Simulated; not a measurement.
# Computing U for Co in ScCoO2 in the infinite layer structure

Linear response gives U from how a shell's filling answers a small shift of its potential. The runs below do this for ScCoO2 in the infinite layer structure.

Calculated with an electronic-structure code; functionals named at each step; plane waves, U on orthogonalised atomic orbitals unless named otherwise, collinear spin, no spin–orbit coupling.

## 1. Starting point

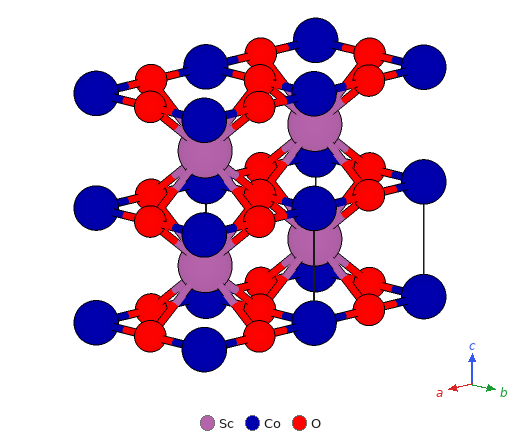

The cell as given, from a free direction (scandium purple, cobalt blue, oxygen red). 2×1×2 cells are drawn. Some periodic images of atoms are drawn too.

Structure file:

```cif
data_structure
_symmetry_space_group_name_H-M 'P4/mmm'
_symmetry_Int_Tables_number 123
_cell_length_a 3.7069
_cell_length_b 3.7069
_cell_length_c 2.8471
_cell_angle_alpha 90.000
_cell_angle_beta 90.000
_cell_angle_gamma 90.000
_cell_volume 39.12
loop_
_atom_site_label
_atom_site_type_symbol
_atom_site_symmetry_multiplicity
_atom_site_Wyckoff_symbol
_atom_site_fract_x
_atom_site_fract_y
_atom_site_fract_z
_atom_site_occupancy
Sc1 Sc 1 d 0.50000 0.50000 0.50000 1
Co1 Co 1 a 0.00000 0.00000 0.00000 1
O1 O 2 f 0.50000 0.00000 0.00000 1
```

This cell was built for the study (infinite layer prototype, lattice guessed from radii), not taken from an experiment; the compound need not form in this structure.

The cell was relaxed beforehand under PBEsol with U = 4.2 eV on Co d, ortho-atomic projectors, from parallel moments.

## 2. The reference order

The response depends on the magnetic state, so a state is chosen first, with a typed U.

One start converged, under PBE with U = 3.57 eV on Co d, ortho-atomic projectors.

Contents of input.yaml:

```yaml
crystal:
  lattice:
    - [3.706947398, 0.0, 0.0]
    - [0.0, 3.706947398, 0.0]
    - [0.0, 0.0, 2.847101034]
  atoms:
    - { symbol: Sc, position: [0.5, 0.5, 0.5] }
    - { symbol: Co, position: [0.0, 0.0, 0.0], spin: 3.0 }
    - { symbol: O, position: [0.5, 0.0, 0.0] }
    - { symbol: O, position: [0.0, 0.5, 0.0] }
magnetization:
  spin_polarized: true
kpoints:
  mp_grid: { grid: [7, 7, 9] }
hamiltonian:
  xc: pbe
  hubbard:
    sites: [{ species: Co, l: d, u_eff: 3.57 }]
    projectors: ortho-atomic
scf:
  occupations: { method: fermi_dirac, width: 0.05 }
output:
  eigenvalues: true
```

Started as:

```bash
> dft run input.yaml --threads 4 --pin off --max-ram 8192MiB --backend cpu --events-out ev --progress --plain --runs-dir out
```

Numbers of over 12 decimals in the logs are rounded to 6 here.

The log of the run:

```text
Engine: dft, aarch64-unknown-linux-gnu
Pseudopotentials: kind: paw
Pseudopotential: Sc, paw, valence charge 11, recommended cutoff 420 eV (normal), Sc.paw
Pseudopotential: Co, paw, valence charge 17, recommended cutoff 420 eV (normal), Co.paw
Pseudopotential: O, paw, valence charge 6, recommended cutoff 420 eV (normal), O.paw
Functional definition: PBE
  parameter kappa = 0.804
  parameter beta = 0.066725
  exchange = pbe_x(kappa = kappa, mu = beta*pi^2/3)
  correlation = pbe_c(beta = beta)
Crystal: 4 atoms, lattice volume = 39.123 Å³
Basis set: ecut = 420 eV, 753 PW (Γ)
Bands: 26, of which v1, the nominal top of the filled ones, is band 20 counted from 1 (19 counted from 0)
Symmetry: 16 space group operations
Space group: P4/mmm (ITA 123), of the structure as read, at distance tolerance 3.4e-5 Å
Magnetic group: BNS 123.339 (UNI 999), of the structure as read, at distance tolerance 3.4e-5 Å
k-points: 50 of 441
Non-local potential: Sc, projectors of the file, l = 0: 3, l = 1: 2, l = 2: 3, l = 3: 1
Non-local potential: Co, projectors of the file, l = 0: 3, l = 1: 2, l = 2: 3, l = 3: 1
Non-local potential: O, projectors of the file, l = 0: 2, l = 1: 2, l = 2: 1
PAW form: soft (Blöchl's): semilocal exchange-correlation on the pseudo side does not see the compensation charge
PAW one-centre angular grid: Sc, 590 points (default); XC on 64 Gauss nodes
PAW one-centre angular grid: Co, 590 points (default); XC on 64 Gauss nodes
PAW one-centre angular grid: O, 110 points (default); XC on 64 Gauss nodes
[...]
SCF converged after 33 iterations
Magnetization: 0.2616 μB (20.1308 up, 19.8692 down)
Absolute magnetization: 0.4268 μB (∫|ρ↑−ρ↓|, with the PAW one-centre terms)
Spin contamination: 0.0303 ħ² per cell (⟨S²⟩ above its minimum at these occupations)
Per-site moments (μB) at R_I (Å): [(-0.00806096, 0.964038), (0.312568, 0.764558), (-0.010763, 0.764558), (-0.010763, 0.764558)]
Free energy (F): -8397.477954 eV
Harris-Foulkes:  -8397.477954 eV  (|F-HF|=9.17e-10)
Internal energy: -8397.469888 eV  (E = F + TS)
E sigma→0 (E₀):  -8397.473921 eV
Entropy (-TS):   -0.008066 eV (-2.016 meV/atom)
Fermi energy:    15.432437 eV
--- Per-component energies (eV) ---
  E_band       = -366.231438
  E_kinetic    = 1070.841567
  E_local      = -4574.164404  (includes V_loc(G=0)·N_el)
  E_nonlocal   = 640.625517
  E_hartree    = 1857.421804
  E_xc         = -412.608671
  E_vxc        = -525.176454  (∫ρ·V_xc dr)
  E_hubbard    = 1.642290  (on-site DFT+U / exact-exchange correction)
  E_vhub       = -10.663640  (the Hubbard potential's part of the band-sum identity)
  E_paw        = -2791.014905  (= ΣΔE_a)
  E_vpaw       = -682.539853  (= ΣTr[D̂ρ^β])
  E_aug_tail   = 0.004944  (compensation charges beyond the density's cutoff)
  E_ewald      = -4190.218030
  E_smearing   = -0.008066  (= −TS)
  E_closure    = -0.000000  (closes the sum)
  Σ components = -8397.477954   (vs F -8397.477954, Δ=0.00e0)
--- Band table (eV; the first three rows and the last of 100) ---
  k-point 0 ↑: bands = [... 16 lower, 11.5196, 12.0687, 13.0775, 13.0775, 14.4338, 15.5692, 17.3147, 17.4327, ... 2 higher]
  k-point 1 ↑: bands = [... 16 lower, 11.5941, 12.2253, 12.9880, 12.9880, 14.8191, 15.6231, 17.3107, 17.7748, ... 2 higher]
  k-point 2 ↑: bands = [... 16 lower, 11.6538, 12.7515, 12.7515, 13.0133, 15.6900, 15.8903, 17.2996, 18.4755, ... 2 higher]
  k-point 49 ↓: bands = [... 16 lower, 13.7644, 14.1795, 14.3026, 14.9346, 16.7561, 17.1487, 17.2035, 17.7732, ... 2 higher]
Occupation matrices written to <dir>
```

Elapsed: 61 s, on 4 threads of Arm Neoverse V2, shared host; peak memory 1 GiB; 3.9 min of CPU time.

Spin moment in the sphere by atom:

```
atom  spin moment in the sphere (μB)
 Sc1                          -0.008
 Co2                           0.313
  O3                          -0.011
  O4                          -0.011
```

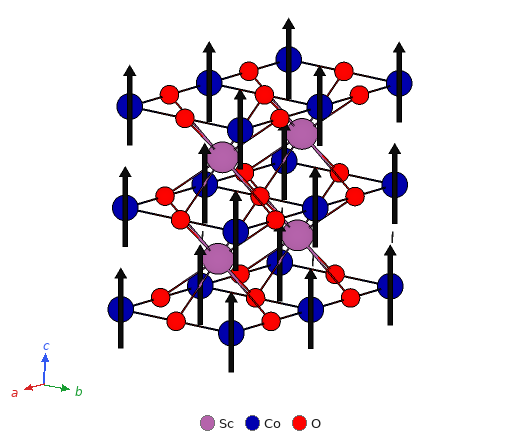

Spin moment in the sphere as arrows, the longest 0.313 μB. Up and down stand for the sign. Arrows give size and sign along the axis of quantisation, drawn up and down the page. 2×1×2 cells are drawn. Some periodic images of atoms are drawn too.

## 3. PBE

A run without U, to see what the plain functional makes of this start.

input.yaml, the sections that differ from step 2:

```yaml
crystal:
  lattice:
    - [3.706947398, 0.0, 0.0]
    - [0.0, 3.706947398, 0.0]
    - [0.0, 0.0, 2.847101034]
  atoms:
    - { symbol: Sc, position: [0.5, 0.5, 0.5] }
    - { symbol: Co, position: [0.0, 0.0, 0.0], spin: 0.5 }
    - { symbol: O, position: [0.5, 0.0, 0.0] }
    - { symbol: O, position: [0.0, 0.5, 0.0] }
kpoints:
  mp_grid: { grid: [8, 8, 10] }
hamiltonian:
  xc: pbe
# magnetization, scf, output: as in step 2
```

The log of the run:

```text
[...]
Crystal: 4 atoms, lattice volume = 39.123 Å³
Basis set: ecut = 420 eV, 753 PW (Γ)
Bands: 25, of which v1, the nominal top of the filled ones, is band 20 counted from 1 (19 counted from 0)
Symmetry: 16 space group operations
[...]
k-points: 90 of 640
[...]
Starting moments: Σ|m| = 0.5 μB on 1 of 4 sites
[...]
SCF iter   1: F=—  HF=-8396.874833 eV  |F-HF|=—  |Δ(HF+E_count)|=         —  Δρ=9.56e-2 (↑9.56e-2 ↓5.19e-2)  dr2=4.37e0  dr2_m=6.23e-1  M=0.927 μB ∫|m|=1.050 μB  β_m=0.30  ethr=3.10e-3  ⟨swp⟩=4.8  Hψ=15870  notcnv=0
[...]
SCF iter  15: F=-8399.378997 eV  HF=-8399.378997 eV  |F-HF|=5.47e-9  |Δ(HF+E_count)|=   4.31e-9  Δρ=2.67e-6 (↑2.28e-6 ↓2.67e-6)  dr2=6.33e-9  dr2_m=3.55e-10  M=0.691 μB ∫|m|=0.902 μB  ethr=5.17e-11  ⟨swp⟩=1.7  Hψ=12671  notcnv=0
SCF 1 converged in 15 iterations: F = -8399.378997 eV  dr2 = 6.33e-9
[...]
the search or the solves at the SCF's close seem to have found levels that the self-consistency loop had missed (the run counts 2). By its estimate they hold under 1e-12 electrons; where the run keeps them, the occupations were computed again with them
SCF converged after 15 iterations
Magnetization: 0.6912 μB (20.3456 up, 19.6544 down)
Absolute magnetization: 0.9034 μB (∫|ρ↑−ρ↓|, with the PAW one-centre terms)
[...]
Per-site moments (μB) at R_I (Å): [(-0.042322, 0.964038), (0.695222, 0.764558), (0.017498, 0.764558), (0.017498, 0.764558)]
Free energy (F): -8399.378997 eV
[...]
Internal energy: -8399.356348 eV  (E = F + TS)
E sigma→0 (E₀):  -8399.367672 eV
Entropy (-TS):   -0.022649 eV (-5.662 meV/atom)
Fermi energy:    15.594701 eV
[...]
--- Band table (eV; the first three rows and the last of 180) ---
  k-point 0 ↑: bands = [... 16 lower, 11.9552, 12.8091, 13.9704, 13.9704, 14.3794, 14.7285, 17.5848, 17.6392, ... 1 higher]
  k-point 1 ↑: bands = [... 16 lower, 12.5746, 12.8502, 13.8988, 13.8988, 14.4059, 15.0265, 17.6281, 17.8772, ... 1 higher]
  k-point 2 ↑: bands = [... 16 lower, 12.9606, 13.3881, 13.7066, 13.7066, 14.4458, 15.8805, 17.5969, 18.5053, ... 1 higher]
  k-point 89 ↓: bands = [... 16 lower, 14.2836, 15.4666, 15.4666, 15.5299, 16.4743, 17.1668, 17.1668, 17.8084, ... 1 higher]
```

It took 4.2 s on 4 threads; peak memory 0.46 GiB; 16 s of CPU time.

Numbers from this step:

| Item | Value |
| --- | --- |
| magnetization | 0.691 μB |
| final state | ferromagnetic |
| largest moment | 0.695 μB |

## 4. Another input

The input is changed on purpose, to see how the run answers a poor choice.

Changes to input.yaml since step 3:

```diff
@@ -17,3 +17,5 @@
 scf:
-  occupations: { method: fermi_dirac, width: 0.05 }
+  occupations: { method: fermi_dirac, width: 0.3 }
+  n_extra_bands: 0
+  max_iter: 100
 output:
```

The log of the run:

```text
Error: inconsistent input (scf.n_extra_bands): n_bands = 20 cannot host the net starting moment |Σ_I m_I| = 0.5000 μB: with N_el = 40 the majority spin channel must hold (N_el + |M|)/2 = 20.2500 electrons at no more than one per band — at least 21 bands (20 bands cap the reachable moment at 2·n_bands − N_el = 0.0000 μB); raise scf.n_extra_bands until at least 21 bands are solved (omitted, it auto-derives to 27)
```

Elapsed: 0.05 s, on 4 threads; peak memory 0.082 GiB.

The input was rejected at the start.

The program's message: “Error: inconsistent input (scf.n_extra_bands): n_bands = 20 cannot host the net starting moment |Σ_I m_I| = 0.5000 μB: with N_el = 40 the majority spin channel must hold (N_el + |M|)/2 = 20.2500 elect …”

The change that led to it: scf.n_extra_bands = 0 and scf.occupations = {"method": "fermi_dirac", "width": 0.3}.

## 5. PBE, one cell

The cheapest recipe shifts the site in the one cell.

input.yaml, the sections that differ from step 4:

```yaml
kpoints:
  mp_grid: { grid: [5, 5, 6] }
hamiltonian:
  xc: pbe
  hubbard:
    sites: [{ species: Co, l: d, u_eff: linear-response }]
    projectors: ortho-atomic
scf:
  occupations: { method: fermi_dirac, width: 0.05 }
# crystal, magnetization, output: as in step 4
```

The log of the run:

```text
[...]
davidson cushion auto → off  (block headroom 4 ≥ Hubbard manifold empty extent 2; pin scf.eigensolver.cushion to override)
LR-U cycle 1: input U_eff = [0.000] eV
Crystal: 4 atoms, lattice volume = 39.123 Å³
Basis set: ecut = 420 eV, 753 PW (Γ)
Bands: 25, of which v1, the nominal top of the filled ones, is band 20 counted from 1 (19 counted from 0)
Symmetry: 16 space group operations
[...]
k-points: 24 of 150
[...]
Starting moments: Σ|m| = 0.5 μB on 1 of 4 sites
[...]
SCF iter  14: F=—  HF=-8399.384671 eV  |F-HF|=—  |Δ(HF+E_count)|=   1.11e-4  Δρ=7.40e-4 (↑7.40e-4 ↓5.30e-4)  dr2=1.56e-5  dr2_m=1.43e-4  M=0.384 μB ∫|m|=0.496 μB  β_m=0.30  ethr=1.29e-7  ⟨swp⟩=3.6  Hψ=2457  notcnv=0
[...]
spin-set hold released at iteration 14 (site moments contracting): the magnetisation degrees of freedom join the quasi-Newton model from the next iteration; the mixer history was flushed
SCF iter  15: F=—  HF=-8399.384861 eV  |F-HF|=—  |Δ(HF+E_count)|=   1.89e-4  Δρ=1.12e-3 (↑9.55e-4 ↓1.12e-3)  dr2=1.10e-5  dr2_m=3.82e-4  M=0.391 μB ∫|m|=0.504 μB  β_m=0.65  ethr=3.90e-8  ⟨swp⟩=3.9  Hψ=2601  notcnv=0
[...]
SCF iter  78: F=-8399.389038 eV  HF=-8399.389038 eV  |F-HF|=7.28e-12  |Δ(HF+E_count)|=  1.46e-11  Δρ=1.18e-7 (↑4.65e-8 ↓1.18e-7)  dr2=6.60e-12  dr2_m=8.79e-13  M=0.749 μB ∫|m|=0.964 μB  ethr=1.00e-12  ⟨swp⟩=2.1  Hψ=2198  notcnv=0
SCF 1 converged in 78 iterations: F = -8399.389038 eV  dr2 = 6.60e-12
[...]
SCF 2 converged in 13 iterations: F = -8399.291867 eV  dr2 = 5.20e-12
[...]
SCF 3 converged in 13 iterations: F = -8399.486229 eV  dr2 = 2.39e-12
LR-U cycle 1: largest |computed − input| of the U and V asked for = 5.4060 eV
LR-U result after 1 cycle(s), on one cell, whose images are shifted too, at d_alpha = 0.0125 eV:
  orbit [1]: n₀ = 7.7744, χ₀ = -0.4419 eV⁻¹, χ = -0.1304 eV⁻¹, U = 5.406 eV (written back: yes)
Signs of the perturbation — the screened responses to the two lie 1.80 % off their mean on orbit [1]
[...]
SCF 4 converged in 27 iterations: F = -8396.668975 eV  dr2 = 1.88e-9
Symmetry: 4 space group operations
k-points: 48 of 150
[...]
this SCF's setup event announced max_iter 4: a cap that the engine derives, which gives way to 173 iterations because this look along open shells stands lower than the state that it set out from. From here on the SCF can send more iterations than it announced.
[...]
SCF 5 converged in 8 iterations: F = -8396.672317 eV  dr2 = 3.09e-9
[...]
SCF 6 converged in 2 iterations: F = -8396.672317 eV  dr2 = 1.92e-10
[...]
Symmetry: 2 space group operations
k-points: 76 of 150
[...]
SCF converged after 2 iterations
Stability not told: the SCF's own minimisation came to no verdict on its close; the lowest value that the minimisation read is 4.5e-2 (residual 4.7e-4): no lower mode is shown, and none is ruled out
Magnetization: 0.3535 μB (20.1767 up, 19.8233 down)
Absolute magnetization: 0.7666 μB (∫|ρ↑−ρ↓|, with the PAW one-centre terms)
[...]
Per-site moments (μB) at R_I (Å): [(0.0037518, 0.964038), (0.402700, 0.764558), (-0.014786, 0.764558), (-0.014434, 0.764558)]
Free energy (F): -8396.672317 eV
[...]
Internal energy: -8396.663058 eV  (E = F + TS)
E sigma→0 (E₀):  -8396.667687 eV
Entropy (-TS):   -0.009259 eV (-2.315 meV/atom)
Fermi energy:    15.522715 eV
[...]
--- Band table (eV; the first three rows and the last of 96) ---
  k-point 0 ↑: bands = [... 16 lower, 11.6003, 12.0635, 12.1383, 12.1820, 14.3191, 16.1479, 17.2656, 17.4870, ... 1 higher]
  k-point 1 ↑: bands = [... 16 lower, 11.4168, 11.8890, 11.9612, 12.0353, 15.2161, 16.2652, 17.2701, 18.1380, ... 1 higher]
  k-point 2 ↑: bands = [... 16 lower, 11.2352, 11.6269, 11.6846, 12.7697, 16.3271, 17.2785, 17.3095, 19.1009, ... 1 higher]
  k-point 47 ↓: bands = [... 16 lower, 13.1536, 13.3769, 13.9275, 14.0629, 16.6908, 17.7891, 18.0913, 18.4513, ... 1 higher]
Occupation matrices written to <dir>
```

The job ended after 47 s (4 threads; peak memory 0.78 GiB).

Bare and screened response, and U:

```
site  electrons  χ₀ (1/eV)  χ (1/eV)  U (eV)
 Co2      7.774    -0.4419   -0.1304    5.41
```

For Co2 the on-site elements alone give 1/χ₀ − 1/χ = 5.41 eV, the inverses of the full matrices 5.41 eV, and the program reports 5.41 eV. The state, moments and gap printed next belong to the closing SCF at this U.

Read from the output:

```yaml
magnetization: 0.353 μB
final_state: ferromagnetic
largest_moment: 0.403 μB
```

U on Co is 5.41 eV. All images of the site are shifted together here, so the value is not converged.

## 6. PBE, q-mesh 2×2×2

A mesh of wavevectors stands for a supercell in which the shifted site is farther from its images.

Changes to input.yaml since step 5:

```diff
@@ -13,3 +13,3 @@
 kpoints:
-  mp_grid: { grid: [5, 5, 6] }
+  mp_grid: { grid: [6, 6, 6] }
 hamiltonian:
@@ -19,2 +19,3 @@
     projectors: ortho-atomic
+    lr: { qmesh: [2, 2, 2] }
 scf:
```

The log of the run:

```text
[...]
LR-U cycle 1: input U_eff = [0.000] eV
Crystal: 4 atoms, lattice volume = 39.123 Å³
Basis set: ecut = 420 eV, 753 PW (Γ)
Bands: 25, of which v1, the nominal top of the filled ones, is band 20 counted from 1 (19 counted from 0)
Symmetry: 16 space group operations
[...]
k-points: 40 of 216
[...]
Starting moments: Σ|m| = 0.5 μB on 1 of 4 sites
[...]
SCF iter  55: F=-8399.377710 eV  HF=-8399.377710 eV  |F-HF|=3.64e-12  |Δ(HF+E_count)|=  1.82e-12  Δρ=8.78e-8 (↑8.78e-8 ↓2.09e-8)  dr2=1.23e-12  dr2_m=9.79e-13  M=0.419 μB ∫|m|=0.557 μB  ethr=1.00e-12  ⟨swp⟩=2.1  Hψ=3658  notcnv=0
SCF 1 converged in 55 iterations: F = -8399.377710 eV  dr2 = 1.23e-12
[...]
LR-U reference ψ shed before the perturbed-orbit SCFs — 0.02 GiB of wavefunction and exchange-operator storage released
NSCF: frozen V_eff on 40 k-points
[...]
DFPT response loops at q = (0, -0.5, 0) (fractional): preconditioner auto → Kerker (q_TF=auto, 2.738 Å⁻¹) (partly filled bands, converged f_vac=0.000); β = 1.00, the filter's whole step (`scf.mixing.beta` (0.30) is not read by the response loops under this deck's `scf.mixing.preconditioner`; to damp them name `kerker` or `kerker_dos`, under which they read `scf.mixing.beta`, and type it under 1.00, their step now; both keys bind the ground state too); Broyden in place of MSR1
[...]
LR-U cycle 1: largest |computed − input| of the U and V asked for = 7.4381 eV
LR-U result after 1 cycle(s), on the 2×2×2 q mesh at shift [0, 0, 0]:
[...]
q = [0.0000, 0.0000, 0.0000], weight 0.1250: sites [1] shifted on 40 pairs of k-points with 25 bands, 11 passes, the loops' stops and last bands leave some 4.5e-5 eV⁻¹ in χ
[...]
SCF 2 converged in 20 iterations: F = -8395.865525 eV  dr2 = 2.33e-10
[...]
Symmetry: 4 space group operations
k-points: 80 of 216
[...]
SCF 3 converged in 9 iterations: F = -8395.878035 eV  dr2 = 1.01e-8
[...]
SCF 4 converged in 2 iterations: F = -8395.878035 eV  dr2 = 5.83e-10
[...]
SCF 5 converged in 9 iterations: F = -8395.940850 eV  dr2 = 6.34e-8
[...]
SCF 6 converged in 2 iterations: F = -8395.940850 eV  dr2 = 7.83e-9
Symmetry: 2 space group operations
k-points: 112 of 216
[...]
SCF converged after 2 iterations
[...]
Magnetization: 1.6515 μB (20.8257 up, 19.1743 down)
Absolute magnetization: 1.8450 μB (∫|ρ↑−ρ↓|, with the PAW one-centre terms)
[...]
Per-site moments (μB) at R_I (Å): [(-0.008544, 0.964038), (1.507859, 0.764558), (-0.00101804, 0.764558), (-0.045178, 0.764558)]
Free energy (F): -8395.940850 eV
[...]
Internal energy: -8395.930575 eV  (E = F + TS)
E sigma→0 (E₀):  -8395.935713 eV
Entropy (-TS):   -0.010275 eV (-2.569 meV/atom)
Fermi energy:    15.560128 eV
[...]
--- Band table (eV; the first three rows and the last of 160) ---
  k-point 0 ↑: bands = [... 16 lower, 11.3447, 11.7399, 11.7631, 12.2105, 12.6789, 14.3819, 17.2331, 17.3427, ... 1 higher]
  k-point 1 ↑: bands = [... 16 lower, 11.1616, 11.4325, 11.6259, 11.7539, 12.7510, 15.3029, 17.2344, 18.0877, ... 1 higher]
  k-point 2 ↑: bands = [... 16 lower, 10.6500, 11.4919, 11.6973, 12.0127, 12.7973, 17.2359, 17.3781, 19.0998, ... 1 higher]
  k-point 79 ↓: bands = [... 16 lower, 13.9095, 14.1363, 14.2649, 14.7331, 17.0350, 17.0723, 17.5799, 18.4740, ... 1 higher]
Occupation matrices written to <dir>
```

The job ended after 1.8 min (4 threads; peak memory 0.93 GiB).

Bare and screened response, and U:

```
site  electrons  χ₀ (1/eV)  χ (1/eV)  U (eV)
 Co2      7.794     -1.152   -0.1203    7.44
```

For Co2 the on-site elements alone give 1/χ₀ − 1/χ = 7.44 eV, the inverses of the full matrices 7.38 eV, and the program reports 7.44 eV, after an interpolation towards a dense mesh that it makes on unshifted meshes and on single cells of several shells. The state, moments and gap printed next belong to the closing SCF at this U.

Numbers from this step:

- magnetization: 1.651 μB
- final state: ferromagnetic
- largest moment: 1.508 μB

U on Co is 7.44 eV here against 5.41 eV (+38 %) in the run that differs in the way the response is sampled and in its k-mesh (PBE, one cell), at 2.3 times its CPU time. Only one of the two values carries the program's interpolation, which is part of the difference.

The run warns that the state on which the response was measured is in doubt.

[end of part 1 of 3]

[Logs and program files are shortened in this print: banners, set-up blocks, solver, clock and traceback lines can be left out without a mark of their own.]

[Logs are printed without paths, hosts, clocks, repeated set-up lines and the standing remarks that a program may print on its own settings, such as how far it seeks lower states.]

[Hosts, paths, dates, database ids (printed as entryN), source tags and the programs' standing remarks are cut or masked in the printed files.]

[Where a cell is said to come from a database of computed structures, the database is the Materials Project.]
